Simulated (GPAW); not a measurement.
# What passes: Ag chain with two Co atoms in line

The transmission of an Ag chain with two Co atoms in line, at zero bias (PBE in GPAW, DZP basis). The grey steps count the channels that the perfect lead has open at each energy, the most that could pass.

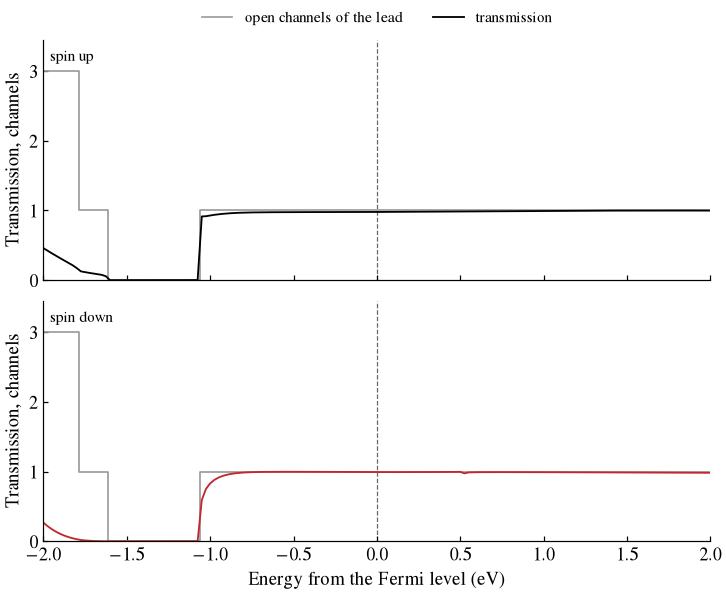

At the Fermi level 0.979 of one spin-up and 0.993 of one spin-down channel get through, together 0.986 G₀ (G₀ = 2e²/h, both spins of one channel). From −0.9 to 2.0 eV for spin up over 95 % of what the lead offers passes. From −0.9 to 2.0 eV for spin down over 95 % of what the lead offers passes. The leads are straight, evenly spaced chains, which a free chain of such atoms needn't be.

Values given without a source come from calculations.

Run time: 5.4 min on 1 thread of Arm Neoverse V1, shared host (GPAW, transmission, PBE, LCAO, spin-polarised, CoAg7, 16 atoms, k-mesh 1×1×2, basis dzp, transverse mesh 1×1).
